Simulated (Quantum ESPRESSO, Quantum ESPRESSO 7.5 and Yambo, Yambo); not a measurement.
# SnS2 (1T monolayer): one start, several treatments of the self-energy

Aim: compare treatments of exchange, screening and correlation for the gap of SnS2 (1T monolayer).

Program: Quantum ESPRESSO 7.5 and Yambo 5.3.0. Level of theory: PBE and many-body steps on it, plane waves. Results are calculated unless marked as measured.

**1. The starting structure**

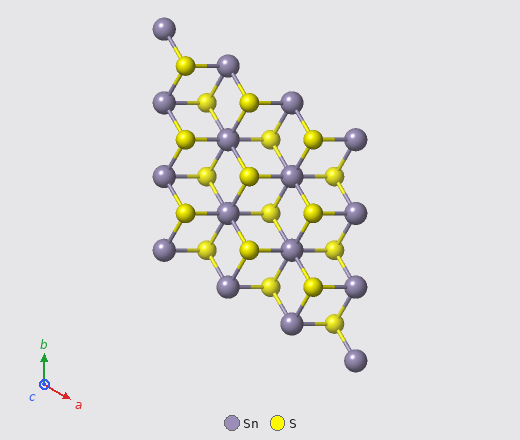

The starting structure, seen from above (tin purple, sulfur yellow). 3×3×1 cells are drawn. Some periodic images of atoms are drawn too.

The cell holds 3 atoms: 1 Sn and 2 S. Its edges and angles: a = 3.705 Å, b = 3.705 Å, c = 15.000 Å, α = 90.0°, β = 90.0°, γ = 120.0°. Vacuum lies along c.

The structure was relaxed with PBE. The runs that relaxed it are not among those shown.

**2. Empty states on the mesh, 6×6×1 mesh, 484 bands**

This step: Quantum ESPRESSO 7.5; DFT, PBE, plane waves, norm-conserving pseudopotentials.

The sums over transitions need many empty states on a uniform mesh; this step solves for them.

pw.in

```
&control
  calculation = 'nscf'
  prefix = 'x'
  outdir = 'o'
  pseudo_dir = 'pseudo'
/
&system
  ibrav = 0
  nat = 3
  ntyp = 2
  ecutwfc = 84.0
  nbnd = 484
  force_symmorphic = .true.
/
&electrons
  conv_thr = 1e-9
  electron_maxstep = 80
  diago_full_acc = .true.
  diago_thr_init = 5e-6
/
ATOMIC_SPECIES
  Sn 118.71 Sn.upf
  S 32.06 S.upf
CELL_PARAMETERS angstrom
  3.7049653997 0.0000000001 0.0000000000
  -1.8524826999 3.2085941562 0.0000000000
  0.0000000000 0.0000000000 15.0000000000
ATOMIC_POSITIONS crystal
  Sn 0.0000000000 0.0000000000 0.5000000000
  S 0.3333333333 0.6666666667 0.5986856622
  S 0.6666666667 0.3333333333 0.4013143378
K_POINTS automatic
  6 6 1 0 0 0
```

On the command line:

```console
OMP_NUM_THREADS=1 mpirun -n 4 pw.x -nk 4 -in pw.in > pw.out
```

Output:

```text
Program PWSCF v.7.5 starts

     This program is part of the open-source Quantum ESPRESSO suite
     for quantum simulation of materials; please cite
         "P. Giannozzi et al., J. Phys.:Condens. Matter 21 395502 (2009);
         "P. Giannozzi et al., J. Phys.:Condens. Matter 29 465901 (2017);
         "P. Giannozzi et al., J. Chem. Phys. 152 154105 (2020);
     in publications or presentations arising from this work. More details at

     Atomic positions and unit cell read from directory:
     o/x.save/

     Message from routine setup:
[...]
26.9084  27.2308  27.4693  27.5181  27.7539  28.0785  28.4088  28.5305
     [... 49 further rows ...]
   106.9630 107.0357 107.1228 107.4045 107.8856 107.8968 108.1647 108.2829
   108.4402 108.5147 108.6621 108.7950

          k = 0.0000-0.5774 0.0000 ( 15632 PWs)   bands (ev):

     [... further k-points ...]

     highest occupied, lowest unoccupied level (ev):    -1.4729    0.0902

     XML data file, pseudopotentials, collected wavefunctions

=------------------------------------------------------------------------------=
   JOB DONE.
=------------------------------------------------------------------------------=
```

Wall time 4.9 min (4 MPI ranks of Arm Neoverse V1, shared host); peak memory 2.8 GiB.

This step gave:

```yaml
gap: 1.563 eV
k_of_the_valence_top: 0, 0.1667, 0
k_of_the_conduction_bottom: 0, -0.5, 0
least_direct_gap: 1.797 eV
k_points_computed: 7
lowest_point_of_the_top_converged_band_above_the_valence_top: 108.4429 eV
```

On this mesh the gap is 1.563 eV.

The density comes from a self-consistent run that is not shown.

**3. Conversion and set-up**

This step: Yambo 5.3.0; conversion and set-up on PBE, plane waves, norm-conserving pseudopotentials.

The states are converted to the many-body program's format and the q mesh is built.

On the command line:

```console
(cd o/x.save; p2y > p2y.log; mv SAVE ../..); yambo > setup.log
```

Output:

```text
 Yambo, version 5.3.0

 [02] CORE Variables Setup
 =========================

  [02.01] Unit cells
  ==================

  Cell kind             :  HCP
  Atoms in the cell     :  Sn  S
  number of Sn atoms    :  1
  number of S  atoms    :  2

  List of atomic masses
  Mass of Sn    :  118.7100
  Mass of S     :  32.06000

  List of atomic coordinates    : [cc]
  Sn1       :   0.00000   0.00000  14.17295  order 1
  S1       : -0.41306E-09   4.0422       16.970      order 2
  S2       :   3.50068   2.02112  11.37561  order 3

[...]
BZ  Q-points                                      :   36

 K/Q-points units:
 rlu = crystal or reduced units; cc = cartesian coordinates; iku = interal k-units

 Q [1]          [rlu]:  0.000000  0.000000  0.000000
 Q [2]          [rlu]:  0.13410E-16  0.16667       0.0000
 Q [3]          [rlu]:  0.26820E-16  0.33333       0.0000
 Q [4]          [rlu]: -0.40230E-16 -0.50000       0.0000
 Q [5]          [rlu]:  0.166667  0.166667  0.000000
 Q [6]          [rlu]:  0.166667  0.333333  0.000000
 Q [7]          [rlu]:  0.333333  0.333333  0.000000

  [03.01] X indexes
  =================

   [03.01.01] Sigma indexes
   ========================

 [06] Game Over & Game summary
```

**4. G0W0, Godby-Needs plasmon pole**

Now the one-shot GW correction: screening in the RPA, then the self-energy of the levels asked for.

This step: G0W0 on PBE, plane waves, norm-conserving pseudopotentials.

gw2.in

```
HF_and_locXC
gw0
dyson
ppa
em1d
rim_cut
rim_w
RandQpts= 3000000
RandGvec= 100 RL
CUTGeo= "slab z"
RandGvecW= 9 RL
EXXRLvcs= 84 Ry
VXCRLvcs= 336 Ry
Chimod= "HARTREE"
% BndsRnXp
 1 | 234 |
%
NGsBlkXp= 13 Ry
% LongDrXp
 1 | 1 | 0 |
%
% GbndRnge
 1 | 234 |
%
DysSolver= "n"
ExtendOut
PPAPntXp= 27.21138 eV
% QPkrange
 2 | 2 | 16 | 19 |
 4 | 4 | 16 | 19 |
 1 | 1 | 16 | 19 |
%
```

On the command line:

```console
OMP_NUM_THREADS=1 mpirun -n 4 yambo -F gw2.in -J gw2 -C gw2 > gw2.log
```

Output:

```text
 Yambo, version 5.3.0

 [02] CORE Variables Setup
 =========================

  [... cell, symmetries and grids as in the set-up ...]

  [02.05] Energies & Occupations
  ==============================

  [X] === General ===
  [X] Electronic Temperature                        :  0.000000  0.000000 [eV K]
  [X] Bosonic    Temperature                        :  0.000000  0.000000 [eV K]
  [X] Finite Temperature mode                       : no
  [X] El. density                                   :  0.19067E+24 [cm-3]
  [X] Fermi Level                                   : -1.472908 [eV]

  [X] === Gaps and Widths ===
  [X] Conduction Band Min                           :  1.563148 [eV]
  [X] Valence Band Max                              :  0.000000 [eV]
  [X] Filled Bands                                  :  17
  [X] Empty Bands                                   :    18   484
  [X] Direct Gap                                    :  1.797267 [eV]
  [X] Direct Gap localized at k                     :   4
  [X] Indirect Gap                                  :  1.563148 [eV]
  [X] Indirect Gap between kpts                     :   2   4
  [X] Last valence band width                       :  0.560806 [eV]
  [X] 1st conduction band width                     :  1.274000 [eV]

 [03] Transferred momenta grid and indexing
 ==========================================

 IBZ Q-points                                      :   7
 BZ  Q-points                                      :   36

 K/Q-points units:
 rlu = crystal or reduced units; cc = cartesian coordinates; iku = interal k-units

 Q [1]          [rlu]:  0.000000  0.000000  0.000000
 Q [2]          [rlu]:  0.13410E-16  0.16667       0.0000
 Q [3]          [rlu]:  0.26820E-16  0.33333       0.0000
 Q [4]          [rlu]: -0.40230E-16 -0.50000       0.0000
 Q [5]          [rlu]:  0.166667  0.166667  0.000000
 Q [6]          [rlu]:  0.166667  0.333333  0.000000
 Q [7]          [rlu]:  0.333333  0.333333  0.000000

 [04] Coloumb potential Random Integration (RIM)
 ===============================================

 Performing RIM of v_slab

  [04.01] RIM initialization
  ==========================

  * Diagonal components only detected *

  8 x (sBL volume)        :  0.045808 [a.u.]
  sBZ random points       :  3000000
  Points outside the sBZ  :  24000829
  RL volume               :  0.206136 [a.u.]
  Integrated volume       :  0.206128 [a.u.]

  [04.02] RIM integrals
  =====================

  Gamma point sphere radius             :  0.040553 [a.u.]
  Points outside the sphere             :  2398884
  [Int_sBZ(q=0) 1/q^2]*(Vol_sBZ)^(-1/3) =:  7.515217
                                 should be <:  7.795600

  Summary of Coulomb integrals for non-metallic bands |Q|[au] RIM/Bare

  Q [1] 0.100000E-4 0.964033 * Q [2] 0.172709 1.010439
  Q [5] 0.299141 1.028269 * Q [3] 0.345418 1.025741
  Q [6] 0.456945 1.018321 * Q [4] 0.518127 1.014873
  Q [7] 0.598282 1.011508
  Non-periodic chartesian directions : none
  Optical renormalization            :  28.34589 [au]
  Polarizability dimension           : length

 [05] Coloumb potential CutOffslab
 =================================

 Cut directionsZ
 Slab Cutoff:Z
 Symmetry test passed : yes

 [06] Dipoles
 ============

  [06.01] Setup: observables and procedures
  =========================================

  [WARNING] [x,Vnl] slows the Dipoles computation. To neglect it rename the ns.kb_pp file

 [07] Dynamic Dielectric Matrix (PPA)
 ====================================

 [WR./gw2//ndb.pp]---------------------------------------------------------------
  Brillouin Zone Q/K grids (IBZ/BZ)                :    7   36    7   36
  RL vectors                                       :  18639 [WF]
  Coulomb cutoff potential                         : slab z
  Electronic Temperature                           :  0.000000 [K]
  Bosonic    Temperature                           :  0.000000 [K]
  PPA    diel. fun.  energies                      : Perdew, Burke & Ernzerhof(X)+Perdew, Burke & Ernzerhof(C)
[...]
Field direction                                  :  0.707107E-5  0.707107E-5   0.00000
  BZ energy Double Grid                            : no
  BZ energy DbGd points                            : 0
  BZ Q point size factor                           : -1.000000
  X Optical Averaged directions                    : none

 [08] Local Exchange-Correlation + Non-Local Fock
 ================================================

 [VXC] Plane waves :  125187
 [EXS] Plane waves :  15665

 QP @ state[ 1 ] K range:  1  2
 QP @ state[ 1 ] b range:  16  19
 QP @ state[ 2 ] K range:   4   4
 QP @ state[ 2 ] b range:  16  19

 [xc] Functional : Perdew, Burke & Ernzerhof(X)+Perdew, Burke & Ernzerhof(C)
 [xc] LIBXC used to calculate xc functional
  PP Number of Atomic Species                      :  2
  NLCC RL compoments                               :  125187
  PP Number of Atomic Species                      :  2
  NLCC RL compoments                               :  125187

 [xc] E_xc :  -22.34428 [Ha]
      E_xc :  -44.68856 [Ry]

  Local XC kind (lXC) : Perdew, Burke & Ernzerhof(X)+Perdew, Burke & Ernzerhof(C)
  Non-Local XC kind (nlXC) : Hartree-Fock

  Corrections @ K [1] :  [eV]
 <16|nlXC|16> = -16.03823 -0.28032E-17 <16|lXC|16> = -13.56241  0.18405E-29
 <17|nlXC|17> = -16.03823 -0.68628E-17 <17|lXC|17> = -13.56241  0.37763E-15
 <18|nlXC|18> = -9.232934  0.20347E-17 <18|lXC|18> = -12.72253  0.18882E-15
 <19|nlXC|19> = -6.687434  0.27104E-17 <19|lXC|19> = -10.93135  0.15217E-28

  Corrections @ K [2] :  [eV]
 <16|nlXC|16> = -15.66621 -0.59999E-17 <16|lXC|16> = -12.40260  0.37763E-15
 <17|nlXC|17> = -15.99790  0.10422E-16 <17|lXC|17> = -13.50484 -0.30978E-15
[...]
Corrections @ K [4] :  [eV]
[...]
<17|nlXC|17> = -15.98566  0.83550E-17 <17|lXC|17> = -13.33579  0.14161E-15
 <18|nlXC|18> = -9.005769  0.17692E-17 <18|lXC|18> = -12.41369 -0.47204E-16
 <19|nlXC|19> = -6.372811 -0.15857E-17 <19|lXC|19> = -10.74007 -0.70806E-16

 [09] Dyson equation: Newton solver
 ==================================

  [09.01] RIM-W interpolation
  ===========================

  [WARNING] RIM-W works only for 2D semiconductors with slab cutoff
  Found compatible q grid: 2D
  q_min[ 1 ]:  0.16667      0.16015E-11   0.0000     [rlu]
   0.166667  0.083333  0.000000 [iku]
  q_min[ 2 ]:  0.43907E-11  0.16667       0.0000     [rlu]
  -0.80364E-12  0.16667       0.0000     [iku]
  G-vectors :   9
  G-vectors loaded:   63
  Number of interpolated frequencies:  2

  Evaluating coefficients q = 0
  Evaluating coefficients q = 0

  [09.02] RIM-W integrals
  =======================

  8 x (sBL volume)        :  0.045808 [a.u.]
  sBZ random points       :  3000000
  Points outside the sBZ  :  24000829
  RL volume               :  0.206136 [a.u.]
  Integrated volume       :  0.206128 [a.u.]

  [09.03] RIM integrals
  =====================

  Comparison between head Wc = W - v averages: < Wc > [au] RIM-W/RIM

   < -Wc [Q = 1] > 0.287859E-1 0.271062E-4 * < -Wc [Q = 2] > 0.005051 0.004874
   < -Wc [Q = 3] > 0.961349E-3 0.943662E-3 * < -Wc [Q = 4] > 0.332921E-3 0.329292E-3
   < -Wc [Q = 5] > 0.001390 0.001361 * < -Wc [Q = 6] > 0.471734E-3 0.466973E-3
   < -Wc [Q = 7] > 0.230197E-3 0.228997E-3

  Comparison between head Wc = W - v averages: < Wc > [au] RIM-W/RIM

   < -Wc [G = 1,G`=0] > 0.287859E-1 0.271062E-4 * < -Wc [G = 2,G`=0] >-0.001887 0.000000
   < -Wc [G = 3,G`=0] >-0.001887 0.000000 * < -Wc [G = 4,G`=0] > 0.746038E-5  0.00000
   < -Wc [G = 5,G`=0] > 0.747714E-5  0.00000 * < -Wc [G = 6,G`=0] > 0.136052E-3  0.00000
   < -Wc [G = 7,G`=0] > 0.136033E-3  0.00000 * < -Wc [G = 8,G`=0] >-0.289641E-4  0.00000
   < -Wc [G = 9,G`=0] >-0.289629E-4  0.00000

 [10] G0W0 (W PPA)
 =================

 [  GW  ] Bands range     :    1  234
 [GW/PPA] G damping       :  0.100000 [eV]

 QP @ state[ 1 ] K range:  1  2
 QP @ state[ 1 ] b range:  16  19
 QP @ state[ 2 ] K range:   4   4
 QP @ state[ 2 ] b range:  16  19

  Sc/G bands                                       :    1  234
  Sc/G damping                                     :  0.100000 ev
  Sc bands terminator                              : no
  Sx RL components                                 :  15665

  QP @ state[ 1 ] K range                          :  1  2
  QP @ state[ 1 ] b range                          :  16  19
  QP @ state[ 2 ] K range                          :   4   4
  QP @ state[ 2 ] b range                          :  16  19
  GF energies kind                                 : Perdew, Burke & Ernzerhof(X)+Perdew, Burke & Ernzerhof(C)
  GF WF`s kind                                     : Perdew, Burke & Ernzerhof(X)+Perdew, Burke & Ernzerhof(C)
  Xs energies kind                                 : Perdew, Burke & Ernzerhof(X)+Perdew, Burke & Ernzerhof(C)
  Xs WF`s kind                                     : Perdew, Burke & Ernzerhof(X)+Perdew, Burke & Ernzerhof(C)

 [14] Game Over & Game summary
```

Numbers from this step:

```yaml
g0w0_gap_on_the_points_computed: 3.083 eV
starting_gap_on_the_mesh: 1.563 eV
k_of_the_valence_top: 0, 0.1667, 0
k_of_the_conduction_bottom: 0, -0.5, 0
least_direct_g0w0_gap_on_the_computed_points: 3.355 eV
z_at_the_valence_top: 0.7536
z_at_the_conduction_bottom: 0.7809
```

The gap on the mesh goes from 1.56 eV to 3.08 eV, a correction of +1.52 eV.

(Part 1 of 2 ends here.)

[Paths, hosts, dates, memory and timing lines, banners, echoed tables and standing remarks are left out of the program output.]

[Logs are printed without paths, hosts, clocks, repeated set-up lines and the standing remarks that a program may print on its own settings, such as how far it seeks lower states.]

[Runs of the session that timed out or met a known fault of the program may be left out.]

[Hosts, paths, dates, database ids (printed as entryN), source tags and the programs' standing remarks are cut or masked in the printed files.]
